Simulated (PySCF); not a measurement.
# C8H8O: a tour of settings, part 2 of 2

PySCF 2.14.0. Atoms count from 0. Earlier steps stand in the parts before.

## 5. J couplings: PBE/3-21G in benzene

The job: settings as JSON, then the geometry in Å.

```
{"job": {"kind": "j", "xc": "PBE", "basis": "3-21G", "solvent": "benzene"}, "charge": 0, "multiplicity": 1}
C      3.217532    -0.659684    -0.786269
C      1.966466    -0.435937    -0.096280
C      0.933277    -0.263557     0.486102
C     -0.330878    -0.028978     1.166232
C     -0.772732     1.397733     0.994714
C     -1.989379     1.500563     0.466372
C     -2.559869     0.171450     0.202134
O     -3.656248    -0.082525    -0.232036
C     -1.496504    -0.846578     0.585395
H      3.723067    -1.530926    -0.370734
H      3.033208    -0.829548    -1.846653
H      3.863984     0.210631    -0.675628
H     -0.189335    -0.243808     2.233243
H     -0.123603     2.209636     1.277362
H     -2.526274     2.406809     0.250242
H     -1.194718    -1.395767    -0.307874
H     -1.904994    -1.567481     1.293231
```

Method: PBE/3-21G indirect spin-spin coupling, non-relativistic, IEF-PCM benzene.

The log of the run:

```text
coarse grid: 14736 points
cycle   1  E = -382.0273693103  dE =  1.133e+00  |g| = 8.481e-01  |ddm| = 4.854e+00
cycle   2  E = -381.2918662916  dE =  7.355e-01  |g| = 1.997e+00  |ddm| = 4.139e+00
cycle   3  E = -382.1415915211  dE = -8.497e-01  |g| = 3.831e-01  |ddm| = 3.536e+00
cycle   4  E = -382.1759916191  dE = -3.440e-02  |g| = 1.214e-01  |ddm| = 6.300e-01
cycle   5  E = -382.1761645050  dE = -1.729e-04  |g| = 1.203e-01  |ddm| = 2.420e-01
cycle   6  E = -382.1797552937  dE = -3.591e-03  |g| = 2.059e-02  |ddm| = 1.345e-01
cycle   7  E = -382.1798475087  dE = -9.221e-05  |g| = 6.968e-03  |ddm| = 2.714e-02
cycle   8  E = -382.1798600065  dE = -1.250e-05  |g| = 2.571e-03  |ddm| = 9.353e-03
cycle   9  E = -382.1798616943  dE = -1.688e-06  |g| = 1.957e-04  |ddm| = 3.450e-03
final grid: 143848 points
cycle  10  E = -382.2147331129  dE = -1.676e-05  |g| = 1.311e-02  |ddm| = 3.775e-02
cycle  11  E = -382.2145442299  dE =  1.889e-04  |g| = 3.242e-02  |ddm| = 5.539e-02
cycle  12  E = -382.2147653223  dE = -2.211e-04  |g| = 5.959e-03  |ddm| = 4.426e-02
cycle  13  E = -382.2147729088  dE = -7.587e-06  |g| = 1.105e-03  |ddm| = 6.917e-03
cycle  14  E = -382.2147731688  dE = -2.599e-07  |g| = 4.171e-04  |ddm| = 1.422e-03
cycle  15  E = -382.2147732130  dE = -4.420e-08  |g| = 8.942e-05  |ddm| = 5.452e-04
cycle  16  E = -382.2147732150  dE = -2.010e-09  |g| = 1.293e-05  |ddm| = 1.284e-04
cycle  17  E = -382.2147732150  dE = -3.445e-11  |g| = 7.570e-06  |ddm| = 2.309e-05
converged SCF energy = -382.2147732150

Indirect spin-spin couplings (Hz)
  i      j    bonds     total        FC       PSO       DSO        SD
  0 C    9 H    1    103.721   101.875     1.193     0.653         -
  0 C   10 H    1    103.659   101.817     1.188     0.655         -
  0 C   11 H    1    103.533   101.684     1.195     0.654         -
  0 C   12 H    4     -1.210    -1.067     0.061    -0.205         -
  1 C    9 H    2     -8.691    -8.562     0.021    -0.150         -
  1 C   10 H    2     -8.658    -8.534     0.022    -0.146         -
  1 C   11 H    2     -8.632    -8.512     0.027    -0.147         -
  1 C   12 H    3      3.711     3.732     0.316    -0.336         -
  1 C   13 H    4     -0.200    -0.114    -0.010    -0.076         -
  2 C    9 H    3      4.124     4.227     0.264    -0.366         -
  2 C   10 H    3      4.265     4.362     0.273    -0.370         -
  2 C   11 H    3      4.325     4.428     0.268    -0.371         -
  2 C   12 H    2    -10.363   -10.444     0.031     0.051         -
  2 C   13 H    3      1.705     1.595     0.011     0.099         -
  2 C   14 H    4     -1.253    -1.114     0.124    -0.263         -
  2 C   15 H    3      3.959     3.671    -0.060     0.348         -
  2 C   16 H    3      0.929     0.992     0.114    -0.177         -
  3 C    9 H    4     -1.249    -1.115     0.029    -0.163         -
  3 C   10 H    4     -1.210    -1.073     0.031    -0.169         -
  3 C   11 H    4     -1.173    -1.035     0.029    -0.166         -
  3 C   12 H    1    110.997   108.923     0.849     1.226         -
  3 C   13 H    2      2.203     2.397    -0.032    -0.162         -
  3 C   14 H    3      7.453     7.803     0.106    -0.456         -
  3 C   15 H    2     -3.012    -3.092     0.064     0.016         -
  3 C   16 H    2     -1.485    -1.530     0.059    -0.014         -
  4 C    9 H    5      1.875     1.978     0.053    -0.155         -
  4 C   10 H    5      0.222     0.278     0.032    -0.089         -
  4 C   11 H    5      1.632     1.665     0.004    -0.037         -
  4 C   12 H    2     -6.637    -6.701     0.059     0.005         -
  4 C   13 H    1    118.370   117.597    -0.218     0.991         -
  4 C   14 H    2     -0.614     0.972    -1.127    -0.459         -
  4 C   15 H    3      1.367     1.597     0.036    -0.266         -
  4 C   16 H    3      2.401     2.675     0.047    -0.321         -
  5 C   11 H    6      0.152     0.215     0.041    -0.105         -
  5 C   12 H    3      4.123     4.430     0.000    -0.307         -
  5 C   13 H    2     -1.016     0.470    -1.043    -0.443         -
  5 C   14 H    1    116.637   115.440     0.177     1.020         -
  5 C   15 H    3      0.066     0.339    -0.006    -0.268         -
  5 C   16 H    3      0.392     0.705     0.022    -0.335         -
  6 C   12 H    3      0.232     0.338     0.037    -0.143         -
  6 C   13 H    3      8.227     8.691    -0.056    -0.408         -
  6 C   14 H    2      1.448     1.907    -0.317    -0.142         -
  6 C   15 H    2     -3.769    -3.786    -0.133     0.150         -
  6 C   16 H    2     -3.342    -3.294    -0.149     0.101         -
  7 O   12 H    4     -0.532    -0.775     0.059     0.184         -
  7 O   13 H    4      0.919     0.246     0.441     0.232         -
  7 O   14 H    3      0.239    -0.052     0.216     0.074         -
  7 O   15 H    3     -0.789    -1.252     0.388     0.075         -
  7 O   16 H    3     -0.596    -1.079     0.418     0.065         -
  8 C    9 H    5      0.155     0.217     0.029    -0.091         -
  8 C   10 H    5      1.716     1.759     0.005    -0.048         -
  8 C   11 H    5      1.650     1.752     0.057    -0.158         -
  8 C   12 H    2     -3.001    -3.091     0.108    -0.018         -
  8 C   13 H    3      1.617     1.876     0.191    -0.450         -
  8 C   14 H    3      2.917     3.242     0.143    -0.467         -
  8 C   15 H    1    105.883   103.891     0.900     1.092         -
  8 C   16 H    1    104.229   102.224     0.951     1.054         -
  9 H   10 H    2    -14.306   -12.911     1.303    -2.698         -
  9 H   11 H    2    -14.411   -13.017     1.306    -2.700         -
  9 H   12 H    5      2.768     3.121     0.107    -0.460         -
  9 H   13 H    6     -0.470    -0.091     0.201    -0.580         -
  9 H   14 H    7     -0.250     0.180     0.259    -0.689         -
  9 H   16 H    6     -0.274    -0.002     0.140    -0.411         -
 10 H   11 H    2    -14.432   -13.045     1.302    -2.688         -
 10 H   12 H    5      2.666     3.300     0.345    -0.979         -
 10 H   13 H    6     -0.336    -0.036     0.136    -0.436         -
 10 H   14 H    7     -0.247     0.040     0.148    -0.435         -
 10 H   16 H    6     -0.346    -0.000     0.207    -0.553         -
 11 H   14 H    7     -0.199     0.085     0.148    -0.432         -
 11 H   15 H    6     -0.362     0.014     0.165    -0.541         -
 11 H   16 H    6     -0.404     0.067     0.304    -0.775         -
 12 H   13 H    3      1.888     2.178     0.310    -0.600         -
 12 H   14 H    4     -2.859    -1.812     0.664    -1.711         -
 12 H   15 H    3      0.381     1.436     0.889    -1.944         -
 12 H   16 H    3      5.095     4.733    -0.331     0.693         -
 13 H   14 H    3      4.000     4.807     0.076    -0.883         -
 13 H   15 H    4     -1.067    -0.076     0.748    -1.739         -
 13 H   16 H    4     -1.083    -0.067     0.783    -1.799         -
 14 H   15 H    4     -1.055     0.010     0.654    -1.719         -
 14 H   16 H    4     -1.108     0.023     0.710    -1.840         -
 15 H   16 H    2    -15.963   -15.327     1.041    -1.677         -
```

It took 8.2 s on 1 thread of Arm Neoverse V1, shared host; peak memory 0.57 GiB.

This basis has no tight s functions, so the Fermi-contact terms are rough.

This run: J(C4,H13) 118.4 Hz, J(C5,H14) 116.6 Hz, J(C3,H12) 111.0 Hz (means over like pairs).

## 6. NMR shieldings: PBE/pcSseg-0

Settings changed since step 5:

```diff
@@ -1,2 +1,2 @@
-{"job": {"kind": "j", "xc": "PBE", "basis": "3-21G", "solvent": "benzene"}, "charge": 0, "multiplicity": 1}
+{"job": {"kind": "nmr", "xc": "PBE", "basis": "pcSseg-0", "pop": false}, "charge": 0, "multiplicity": 1}
 C      3.217532    -0.659684    -0.786269
```

With the program's defaults for keys left out, this is: GIAO PBE/pcSseg-0 NMR shielding, non-relativistic, gas phase.

The log of the run:

```text
coarse grid: 14736 points
cycle   1  E = -383.4036633861  dE =  1.222e+00  |g| = 8.474e-01  |ddm| = 4.809e+00
cycle   2  E = -380.8568747552  dE =  2.547e+00  |g| = 2.797e+00  |ddm| = 3.937e+00
cycle   3  E = -383.3820805836  dE = -2.525e+00  |g| = 7.753e-01  |ddm| = 3.910e+00
cycle   4  E = -383.5550846026  dE = -1.730e-01  |g| = 1.577e-01  |ddm| = 1.163e+00
cycle   5  E = -383.5372030506  dE =  1.788e-02  |g| = 3.042e-01  |ddm| = 5.143e-01
cycle   6  E = -383.5607370323  dE = -2.353e-02  |g| = 6.018e-02  |ddm| = 3.575e-01
cycle   7  E = -383.5614647901  dE = -7.278e-04  |g| = 2.511e-02  |ddm| = 7.817e-02
cycle   8  E = -383.5616297061  dE = -1.649e-04  |g| = 6.698e-03  |ddm| = 3.022e-02
cycle   9  E = -383.5616420221  dE = -1.232e-05  |g| = 9.014e-04  |ddm| = 1.336e-02
cycle  10  E = -383.5616420379  dE = -1.576e-08  |g| = 8.823e-04  |ddm| = 3.187e-03
final grid: 143848 points
cycle  11  E = -383.4867683642  dE = -2.930e-05  |g| = 9.423e-03  |ddm| = 4.147e-02
cycle  12  E = -383.4866734631  dE =  9.490e-05  |g| = 2.268e-02  |ddm| = 4.124e-02
cycle  13  E = -383.4867824236  dE = -1.090e-04  |g| = 5.846e-03  |ddm| = 3.769e-02
cycle  14  E = -383.4867897667  dE = -7.343e-06  |g| = 9.078e-04  |ddm| = 8.215e-03
cycle  15  E = -383.4867899277  dE = -1.610e-07  |g| = 4.241e-04  |ddm| = 1.328e-03
cycle  16  E = -383.4867899726  dE = -4.487e-08  |g| = 8.647e-05  |ddm| = 5.551e-04
cycle  17  E = -383.4867899744  dE = -1.812e-09  |g| = 2.061e-05  |ddm| = 1.406e-04
cycle  18  E = -383.4867899745  dE = -7.765e-11  |g| = 1.351e-05  |ddm| = 3.930e-05
converged SCF energy = -383.4867899745

GIAO shielding tensors (ppm)
atom      isotropic    diamagn.    paramagn.     s11        s22        s33       span
  0 C      185.288     242.260     -56.972    177.123    177.715    201.025     23.902
  1 C      106.318     286.235    -179.918     26.805     31.626    260.522    233.717
  2 C      107.584     277.895    -170.311     15.441     30.953    276.358    260.916
  3 C      155.096     245.302     -90.206    143.150    155.445    166.692     23.542
  4 C       15.851     254.363    -238.512   -107.425      8.293    146.684    254.108
  5 C       47.791     256.998    -209.208    -48.933     48.576    143.730    192.664
  6 C      -25.765     255.533    -281.299   -101.424    -32.304     56.432    157.856
  7 O     -367.808     383.318    -751.126  -1073.922   -404.812    375.311   1449.233
  8 C      141.659     243.587    -101.928    126.160    135.834    162.984     36.823
  9 H       31.137      26.362       4.775     26.123     29.529     37.759     11.636
 10 H       31.174      27.805       3.369     26.013     29.852     37.657     11.644
 11 H       31.160      26.845       4.315     26.076     29.686     37.716     11.640
 12 H       29.312      29.561      -0.249     24.835     28.157     34.945     10.110
 13 H       25.499      29.063      -3.564     22.057     26.064     28.376      6.318
 14 H       27.220      29.596      -2.376     25.803     27.580     28.276      2.473
 15 H       30.358      29.074       1.284     26.057     30.842     34.176      8.119
 16 H       30.150      31.949      -1.800     26.451     28.892     35.106      8.654
```

Wall time 17 s (1 thread of Arm Neoverse V1, shared host); peak memory 0.6 GiB.

Shifts follow as δ = σ(reference) − σ, with reference shieldings (ppm) from runs at the same level and on the same kind of geometry: 1H TMS 33.13, 13C TMS 191.1, 17O H2O 336.6. The references are single molecules in the gas phase, so shifts against H2O, NH3, PH3, H3PO4 or CFCl3 are not on the usual liquid scales and can be off by tens of ppm. Atoms listed in one row are averaged.

```csv
atoms,environment,σ (ppm),δ (ppm)
C6,ketone carbonyl carbon,-25.8,216.9
C4,β carbon of a C=C–C=O unit,15.9,175.2
C5,α carbon of a C=C–C=O unit,47.8,143.3
C1,alkyne carbon,106.3,84.8
C2,alkyne carbon,107.6,83.5
C8,sp3 CH2 α to a carbonyl,141.7,49.4
C3,allylic sp3 CH,155.1,36.0
C0,propargylic methyl carbon,185.3,5.8
H13,hydrogen on a β carbon of a C=C–C=O unit,25.50,7.63
H14,hydrogen on an α carbon of a C=C–C=O unit,27.22,5.91
H12,hydrogen on an allylic sp3 CH,29.31,3.82
H16,hydrogen on an sp3 CH2 α to a carbonyl,30.15,2.98
H15,hydrogen on an sp3 CH2 α to a carbonyl,30.36,2.77
"H9, H10, H11",hydrogen on a propargylic methyl carbon,31.16,1.97
O7,ketone oxygen,-367.8,704.4
```

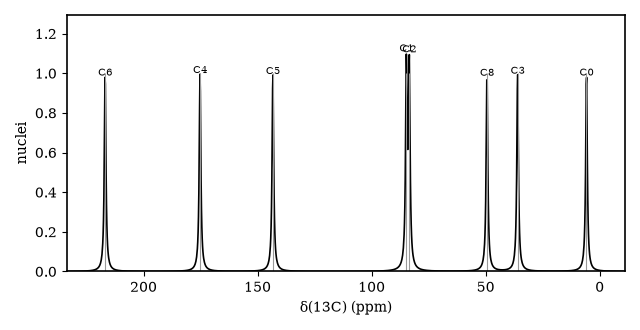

13C lines at the computed shifts, without couplings. Lines are broadened to a width of 0.84 ppm (Lorentzian).

Ring of atoms C3, C4, C5, C6, C8: NICS(0) -1.2, NICS(1) -4.2, NICS(1)zz -5.8 ppm (means of both faces). The ring holds saturated atoms, so no π current runs round it: these values come from its σ bonds, any local π bonds and neighbouring rings, and say nothing of aromaticity.

## 7. Run by run: spin-spin couplings

Couplings (Hz), each a mean over the pairs like the one named, with basis size and wall time:

```csv
run,C4–H13,C5–H14,C3–H12,C8–H15,C8–H16,C0–H9,H15–H16,functions,time
PBE0/6-31G in dimethylsulfoxide,174.3,170.3,169.4,157.4,156.8,153.3,-26.2,97,12 s
PBE/3-21G in benzene,118.4,116.6,111.0,105.9,104.2,103.6,-16.0,97,8.2 s
```

## 8. Outcome

This closing draws on all 2 parts.

| quantity | value |
| --- | --- |
| largest coupling of the table (PBE0/6-31G) | 1J(C,H) C4–H13, 174.3 Hz |
| lowest singlet (KT2/def2-SVPD) | 3.40 eV (365 nm), f = 0.001 |
| brightest single state of those computed | state 6, 5.85 eV, f = 0.047 |
| lowest triplet | 3.04 eV |
| potential on the surface of density 0.002 e/bohr³, 1st and 99th percentile | -1.74 V and 1.12 V |
| 13C shifts against TMS (PBE/pcSseg-0) | 216.9, 175.2, 143.3, 84.8, 83.5, 49.4, 36.0, 5.8 ppm |
| 1H shifts against TMS (PBE/pcSseg-0, means over atoms taken as alike) | 7.63, 5.91, 3.82, 2.98, 2.77, 1.97 ppm |
| 17O shifts against H2O (PBE/pcSseg-0) | 704.4 ppm |
| range of J(C4,H13), mean over like pairs | 118.4 to 174.3 Hz |
| property runs in this session | 5, of which 1 failed and 0 gave unsound results |

Single values in the summary come from the first sound run of each kind (PBE0/6-31G; KT2/def2-SVPD; PBE/pcSseg-0), which need not be the best level. Of the pairs tabulated at PBE0/6-31G, C4–H13 couples most strongly (174.3 Hz; Fermi contact 173.9 Hz). Couplings across rotatable bonds belong to this one conformer; where others are populated, the observed values are averages. The lowest singlet, at 3.40 eV, is HOMO→LUMO 1.00 and is dark; of the 6 states computed, the strongest absorption comes from state 6 at 5.85 eV (the last computed, so partners may be missing). The lowest triplet lies 0.36 eV below the lowest singlet (triplets in Tamm-Dancoff, singlets in full TDDFT). At KT2/def2-SVPD, states above −ε(HOMO) (5.77 eV) lie where TDDFT describes them poorly and they hang on the basis; the brightest is among them. At KT2/def2-SVPD, counted by nearest atom on the grid, the HOMO lies on O7 60 %; C8 10 %, the LUMO on C4 28 %; C6 21 %. At PBE/pcSseg-0: The widest tensor belongs to O7: span 1449 ppm, with a paramagnetic part of -751 ppm. The coupling C4–H13, as a mean over pairs of its kind, runs from 118.4 Hz (PBE/3-21G in benzene) to 174.3 Hz (PBE0/6-31G in dimethylsulfoxide). Couplings from bases without tight functions are rough.
